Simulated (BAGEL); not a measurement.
# triplet ZnAlH2OF: levels of theory compared

We compute a comparison of 3 runs (UHF/3-21G, ROHF/6-31G*, ROHF/cc-pVDZ) of triplet ZnAlH2OF. 

Program for the calculation: BAGEL 1.2.2.

7 further runs of the same task are left out: 1 for a known fault of the program, 4 that didn't finish, 2 set aside as unsound or not needed. Runs told in other sessions of the task aren't counted.

**1. The structure to begin with**

The species is ZnAlH2OF (6 atoms), meant as a triplet with charge 0. As SMILES of the parent species, `[OH][Al]([F])[ZnH]`. Geometry: a GFN2-xTB relaxation, a rough one for these elements and not checked as a minimum. This is one conformer, not always the lowest. That shape belongs to the parent species and isn't relaxed for this state.

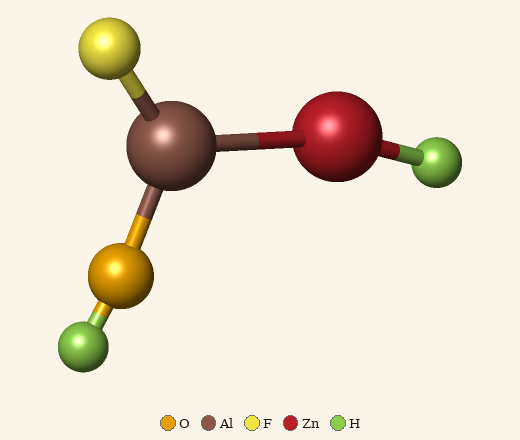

The structure, seen from a chosen angle (oxygen amber, aluminium brown, fluorine yellow, zinc red, hydrogen green).

**2. The energy at UHF/3-21G (density fitting with qzvpp-jkfit) (run 1)**

Contents of calc.json:

```json
{ "bagel": [

{
  "title": "molecule",
  "basis": "3-21g",
  "df_basis": "qzvpp-jkfit",
  "angstrom": true,
  "geometry": [
    { "atom": "O", "xyz": [       1.198100,      -0.311620,      -0.919510 ] },
    { "atom": "Al", "xyz": [       0.340040,      -0.597180,       0.469270 ] },
    { "atom": "F", "xyz": [       0.815050,      -1.750290,       1.578970 ] },
    { "atom": "Zn", "xyz": [      -1.537470,       0.910290,       0.446940 ] },
    { "atom": "H", "xyz": [       1.777780,      -0.251640,      -1.668940 ] },
    { "atom": "H", "xyz": [      -2.593500,       2.000440,       0.093270 ] }
  ]
},

{ "title": "uhf", "nopen": 2 },

{ "title": "print", "file": "orbitals.molden", "orbitals": true }

]}
```

Launch:

```bash
$ BAGEL_NUM_THREADS=1 BAGEL calc.json > calc.out
```

The program printed:

```text
* using 1 threads per process

  ===============================================================
  ===============================================================

  *** Geometry ***

  { "atom" : "O", "xyz" : [      2.264081,     -0.588876,     -1.737622 ] },
  { "atom" : "Al", "xyz" : [      0.642582,     -1.128507,      0.886792 ] },
  { "atom" : "F", "xyz" : [      1.540221,     -3.307569,      2.983821 ] },
  { "atom" : "Zn", "xyz" : [     -2.905397,      1.720199,      0.844594 ] },
  { "atom" : "H", "xyz" : [      3.359517,     -0.475531,     -3.153840 ] },
  { "atom" : "H", "xyz" : [     -4.901005,      3.780284,      0.176255 ] },

  Number of auxiliary basis functions:      582

  Since a DF basis is specified, we compute 2- and 3-index integrals:
    o Being stored without compression. Storage requirement is 0.018 GB

  Number of basis functions:       62
  Number of electrons      :       62

    * METHOD: MOLECULE                             0.24

  *** Open-shell HF ***

  === Nuclear Repulsion ===
   272.1330508432

      * DIIS with orbital gradients will be used.

  === UHF iteration (3-21g) ===
      0      -2183.78044825          0.05506479           0.14
      1      -2183.96188819          0.03659565           0.14
      2      -2184.02144096          0.02264145           0.13
      3      -2184.05329021          0.00165547           0.13
      4      -2184.05465428          0.00091674           0.13
      5      -2184.05515834          0.00060002           0.13
      6      -2184.05557200          0.00029015           0.13
      7      -2184.05580227          0.00013413           0.13
      8      -2184.05588487          0.00006637           0.13
      9      -2184.05590779          0.00003757           0.13
     10      -2184.05591210          0.00001989           0.13
     11      -2184.05591325          0.00001023           0.16
     12      -2184.05591339          0.00000524           0.18
     13      -2184.05591341          0.00000245           0.18
     14      -2184.05591341          0.00000176           0.18
     15      -2184.05591341          0.00000135           0.18
     16      -2184.05591341          0.00000106           0.18
     17      -2184.05591341          0.00000061           0.18
     18      -2184.05591341          0.00000031           0.16
     19      -2184.05591341          0.00000012           0.13
     20      -2184.05591341          0.00000004           0.14
     21      -2184.05591341          0.00000002           0.13
     22      -2184.05591341          0.00000001           0.14
    * SCF iteration converged.

    * S^2 (UHF) is 2.0056

    * Permanent dipole moment:
           (   -0.260193,    -0.066704,     0.391244) a.u.

    * METHOD: UHF                                  3.58

    * METHOD: PRINT                                0.01

  ===============================================================
```

It took 4.2 s on 1 thread of Arm Neoverse V2, shared host; peak memory 0.11 GiB.

**3. The energy at ROHF/6-31G(d) (density fitting with qzvpp-jkfit, spherical functions) (run 2)**

Contents of calc.json:

```json
{ "bagel": [

{
  "title": "molecule",
  "basis": "6-31gs.json",
  "df_basis": "qzvpp-jkfit",
  "angstrom": true,
  "geometry": [
    { "atom": "O", "xyz": [    1.198100,   -0.311620,   -0.919510 ] },
    { "atom": "Al", "xyz": [    0.340040,   -0.597180,    0.469270 ] },
    { "atom": "F", "xyz": [    0.815050,   -1.750290,    1.578970 ] },
    { "atom": "Zn", "xyz": [   -1.537470,    0.910290,    0.446940 ] },
    { "atom": "H", "xyz": [    1.777780,   -0.251640,   -1.668940 ] },
    { "atom": "H", "xyz": [   -2.593500,    2.000440,    0.093270 ] }
  ]
},
{
  "title": "rohf",
  "nopen": 2
},
{
  "title": "print",
  "file": "orbitals.molden",
  "orbitals": true
}

]}
```

The basis set 6-31G* is read from a file made from the Basis Set Exchange's data (not shown).

Launch:

```bash
$ BAGEL_NUM_THREADS=1 BAGEL calc.json > calc.out
```

The program printed:

```text
* using 1 threads per process

  ===============================================================
  ===============================================================

  *** Geometry ***

  { "atom" : "O", "xyz" : [      2.264081,     -0.588876,     -1.737622 ] },
  { "atom" : "Al", "xyz" : [      0.642582,     -1.128507,      0.886792 ] },
  { "atom" : "F", "xyz" : [      1.540221,     -3.307569,      2.983821 ] },
  { "atom" : "Zn", "xyz" : [     -2.905397,      1.720199,      0.844594 ] },
  { "atom" : "H", "xyz" : [      3.359517,     -0.475531,     -3.153840 ] },
  { "atom" : "H", "xyz" : [     -4.901005,      3.780284,      0.176255 ] },

  Number of auxiliary basis functions:      582

  Since a DF basis is specified, we compute 2- and 3-index integrals:
    o Being stored without compression. Storage requirement is 0.033 GB

  Number of basis functions:       84
  Number of electrons      :       62

    * METHOD: MOLECULE                             0.38

  *** Open-shell HF ***

  === Nuclear Repulsion ===
   272.1330508432

      * DIIS with orbital gradients will be used.

  === ROHF iteration (6-31gs.json) ===
      0      -2194.36302479          0.04745337           0.20
      1      -2194.54702273          0.04089630           0.19
      2      -2194.66588865          0.02729627           0.20
      3      -2194.76859188          0.00264764           0.20
      4      -2194.78065199          0.00213640           0.20
      5      -2194.78803292          0.00178628           0.20
      6      -2194.79769515          0.00114801           0.20
      7      -2194.80044535          0.00077261           0.19
      8      -2194.80236304          0.00065317           0.20
      9      -2194.80305054          0.00066187           0.26
     10      -2194.80243031          0.00061061           0.26
     11      -2194.80142381          0.00048965           0.26
     12      -2194.80076698          0.00028936           0.26
     13      -2194.80083269          0.00013180           0.26
     14      -2194.80087373          0.00009467           0.20
     15      -2194.80091485          0.00005491           0.20
     16      -2194.80092477          0.00002764           0.20
     17      -2194.80092619          0.00001034           0.20
     18      -2194.80092651          0.00000529           0.20
     19      -2194.80092670          0.00000376           0.19
     20      -2194.80092675          0.00000345           0.19
     21      -2194.80092681          0.00000337           0.19
     22      -2194.80092684          0.00000364           0.19
     23      -2194.80092680          0.00000284           0.22
     24      -2194.80092678          0.00000209           0.26
     25      -2194.80092675          0.00000130           0.26
     26      -2194.80092676          0.00000069           0.26
     27      -2194.80092677          0.00000035           0.26
     28      -2194.80092678          0.00000017           0.23
     29      -2194.80092678          0.00000014           0.20
     30      -2194.80092679          0.00000012           0.20
     31      -2194.80092678          0.00000011           0.20
     32      -2194.80092678          0.00000011           0.21
     33      -2194.80092678          0.00000012           0.20
     34      -2194.80092678          0.00000011           0.20
     35      -2194.80092678          0.00000009           0.20
     36      -2194.80092678          0.00000007           0.20
     37      -2194.80092678          0.00000004           0.20
     38      -2194.80092678          0.00000002           0.23
     39      -2194.80092678          0.00000001           0.26
     40      -2194.80092678          0.00000001           0.26
     41      -2194.80092678          0.00000001           0.26
    * SCF iteration converged.

    * S^2 (ROHF) is 2.0000

    * Permanent dipole moment:
           (   -1.211995,     0.376075,     0.845396) a.u.

    * METHOD: ROHF                                 9.40

    * METHOD: PRINT                                0.01

  ===============================================================
```

It took 10 s on 1 thread of Arm Neoverse V2, shared host; peak memory 0.15 GiB.

**4. A single-point energy at ROHF/cc-pVDZ (density fitting with qzvpp-jkfit) (run 3)**

Contents of input.json:

```json
{ "bagel": [

{
  "title": "molecule",
  "basis": "cc-pvdz.json",
  "df_basis": "qzvpp-jkfit",
  "angstrom": "true",
  "geometry": [
    { "atom": "O", "xyz": [       1.198100,      -0.311620,      -0.919510 ] },
    { "atom": "Al", "xyz": [       0.340040,      -0.597180,       0.469270 ] },
    { "atom": "F", "xyz": [       0.815050,      -1.750290,       1.578970 ] },
    { "atom": "Zn", "xyz": [      -1.537470,       0.910290,       0.446940 ] },
    { "atom": "H", "xyz": [       1.777780,      -0.251640,      -1.668940 ] },
    { "atom": "H", "xyz": [      -2.593500,       2.000440,       0.093270 ] }
  ]
},

{ "title": "rohf", "nopen": 2 },

{ "title": "print", "file": "orbitals.molden", "orbitals": "true" }

]}
```

The basis set cc-pVDZ is read from a file made from the Basis Set Exchange's data (not shown).

Launch:

```bash
$ BAGEL_NUM_THREADS=1 BAGEL input.json > input.out
```

The program printed:

```text
* using 1 threads per process

  ===============================================================
  ===============================================================

  *** Geometry ***

  { "atom" : "O", "xyz" : [      2.264081,     -0.588876,     -1.737622 ] },
  { "atom" : "Al", "xyz" : [      0.642582,     -1.128507,      0.886792 ] },
  { "atom" : "F", "xyz" : [      1.540221,     -3.307569,      2.983821 ] },
  { "atom" : "Zn", "xyz" : [     -2.905397,      1.720199,      0.844594 ] },
  { "atom" : "H", "xyz" : [      3.359517,     -0.475531,     -3.153840 ] },
  { "atom" : "H", "xyz" : [     -4.901005,      3.780284,      0.176255 ] },

  Number of auxiliary basis functions:      582

  Since a DF basis is specified, we compute 2- and 3-index integrals:
    o Being stored without compression. Storage requirement is 0.046 GB

  Number of basis functions:       99
  Number of electrons      :       62

    * METHOD: MOLECULE                             0.42

  *** Open-shell HF ***

  === Nuclear Repulsion ===
   272.1330508432

      * DIIS with orbital gradients will be used.

  === ROHF iteration (cc-pvdz.json) ===
      0      -2194.71271034          0.03474017           0.32
      1      -2194.85747450          0.03859962           0.30
      2      -2194.99679375          0.02648076           0.24
      3      -2195.15688078          0.00511636           0.25
      4      -2195.16665797          0.00325748           0.24
      5      -2195.17511674          0.00205514           0.24
      6      -2195.18335679          0.00133081           0.28
      7      -2195.18662011          0.00082573           0.31
      8      -2195.18796270          0.00066753           0.32
      9      -2195.18858347          0.00065418           0.31
     10      -2195.18865990          0.00066293           0.28
     11      -2195.18862864          0.00065680           0.24
     12      -2195.18845566          0.00060873           0.25
     13      -2195.18791919          0.00035990           0.24
     14      -2195.18781057          0.00011968           0.24
     15      -2195.18781925          0.00005948           0.30
     16      -2195.18781895          0.00003265           0.32
     17      -2195.18781915          0.00002017           0.32
     18      -2195.18781904          0.00001117           0.32
     19      -2195.18781879          0.00000764           0.27
     20      -2195.18781875          0.00000805           0.25
     21      -2195.18781870          0.00000731           0.25
     22      -2195.18781857          0.00000284           0.24
     23      -2195.18781851          0.00000129           0.24
     24      -2195.18781849          0.00000081           0.30
     25      -2195.18781852          0.00000051           0.32
     26      -2195.18781851          0.00000023           0.32
     27      -2195.18781852          0.00000013           0.32
     28      -2195.18781853          0.00000011           0.27
     29      -2195.18781853          0.00000011           0.24
     30      -2195.18781854          0.00000012           0.24
     31      -2195.18781853          0.00000009           0.24
     32      -2195.18781853          0.00000005           0.24
     33      -2195.18781854          0.00000004           0.27
     34      -2195.18781854          0.00000002           0.32
     35      -2195.18781854          0.00000001           0.32
     36      -2195.18781854          0.00000001           0.31
     37      -2195.18781854          0.00000001           0.29
    * SCF iteration converged.

    * S^2 (ROHF) is 2.0000

    * Permanent dipole moment:
           (   -1.023998,     0.222069,     0.851490) a.u.

    * METHOD: ROHF                                11.00

    * METHOD: PRINT                                0.02

  ===============================================================
```

Run time: 12 s. Hardware: 1 thread of Arm Neoverse V2, shared host; peak memory 0.17 GiB.

**5. All runs side by side**

| run | level | energy (Eh) | dipole moment (D) | ⟨S²⟩ | wall time |
| --- | --- | --- | --- | --- | --- |
| 1 | UHF/3-21G (density fitting with qzvpp-jkfit) | -2184.055913 | 1.21 | 2.006 | 4.2 s |
| 2 | ROHF/6-31G* (density fitting with qzvpp-jkfit, spherical functions) | -2194.800927 | 3.88 | 2.000 | 10 s |
| 3 | ROHF/cc-pVDZ (density fitting with qzvpp-jkfit) | -2195.187819 | 3.43 | 2.000 | 12 s |

**6. Outcome**

| quantity | value |
| --- | --- |
| run 3: total energy | -2195.18782 Eh |
| run 3: dipole moment | 3.43 D |
| run 3: ⟨S²⟩ | 2.000 |

In words: The dipole moment (its size) runs from 1.21 D (UHF/3-21G) to 3.88 D (ROHF/6-31G*). The two ends differ in method and basis. All runs together took 26 s, the longest 12 s.
